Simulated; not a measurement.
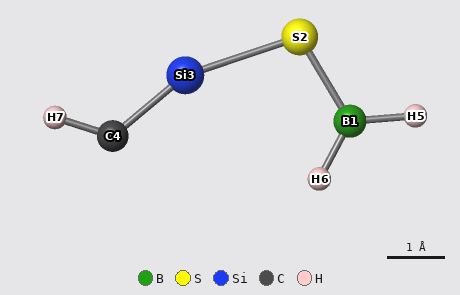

This is the input geometry for a relaxation of CH3BSSi. A ball-and-stick model, seen face on.

The run was meant to prepare an end point of a later path (hydrogen shift) calculation, from a guessed geometry; whether the relaxed structure still is that end point isn't judged here.

These are results of RKS PBE0-D4/def2-SVP, not measurements.

Input
```yaml
crystal:
  periodic: [false, false, false]
  atoms:
    - { symbol: B, position_ang: [-0.3548, 1.77523, 0.20235] }
    - { symbol: S, position_ang: [1.07585, 0.94378, 0.76701] }
    - { symbol: Si, position_ang: [0.69238, -1.0825, 0.1489] }
    - { symbol: C, position_ang: [-0.09507, -2.3783, -0.61927] }
    - { symbol: H, position_ang: [-0.38965, 2.92657, 0.40131] }
    - { symbol: H, position_ang: [-1.21562, 1.20257, -0.33834] }
    - { symbol: H, position_ang: [0.28691, -3.38734, -0.56196] }
basis:
  gaussian: { orbitals: def2-SVP }
hamiltonian:
  xc: pbe0
  dispersion: d4
relax:
  f_tol: 0.02
  max_steps: 50
```

Command:
```bash
dft run input.yaml --threads 1 --pin off --max-ram 2048MiB --backend cpu --events-out ev --progress --plain --runs-dir out
```

Predict the outcome.

The energy falls by 51.2 kJ/mol in 19 accepted moves (25 points after the start). The largest force component goes from 2.2 to 0.0021 eV/Å. The line search rejected the trial steps at points 6, 10, 15, 19, 21, 24 of the run, counted from 0. The forces were under the threshold at step 22 (counted from 0), but the run went on from there. The largest move after the best rigid fit is that of Si3, 0.90 Å. By element the largest moves are Si 0.90 Å, C 0.79 Å, H 0.54 Å, S 0.43 Å, B 0.16 Å. Among the contacts that change: Si3–C4 1.700 → 1.655 Å, B1–S2 1.748 → 1.785 Å, B1–H5 1.169 → 1.204 Å, C4–H7 1.080 → 1.090 Å. Bond angles that change, for instance: S2–Si3–C4 158.4° → 123.7°, Si3–C4–H7 121.6° → 150.0°. Among other motions, groups turn about S2–Si3 by about 170°. The run took 89 s on 1 thread of Arm Neoverse V1 (shared host), peak memory 0.15 GiB.

History of the run:

```tsv
step	E − E(0), kJ/mol	largest force component, eV/Å	note
0	0.00	2.2380	
1	-19.15	1.0770	
2	-25.36	1.3600	
3	-30.51	0.9410	
4	-36.51	0.5451	
5	-38.59	0.1652	
6	-33.57	1.2504	rejected
7	-39.86	0.1231	
8	-40.47	0.2911	
9	-41.54	0.1239	
10	-39.77	1.0496	rejected
11	-42.51	0.0988	
12	-43.19	0.2788	
13	-45.17	0.1642	
14	-46.54	0.2040	
15	-43.83	1.2149	rejected
16	-47.98	0.2199	
17	-49.12	0.2310	
18	-50.56	0.0716	
19	-50.19	0.1426	rejected
20	-50.93	0.0345	
21	-50.75	0.1431	rejected
22	-51.08	0.0144	
23	-51.14	0.0752	
24	-51.12	0.0754	rejected
25	-51.16	0.0021
```

The structure at the end:

```xyz
7

B    -0.3699    1.9320    0.2295
S     0.8376    0.6564    0.5488
Si   -0.1077   -1.0837   -0.2726
C     0.5785   -2.5896   -0.2710
H    -0.0546    3.0296    0.6098
H    -1.4144    1.7046   -0.3233
H     0.5305   -3.6493   -0.5212
```

After the run, drawn alike:

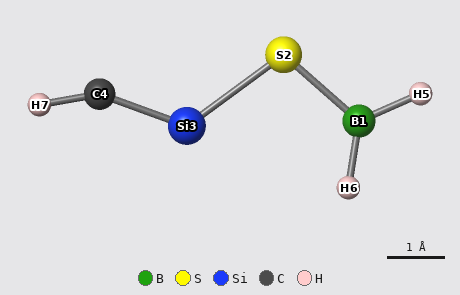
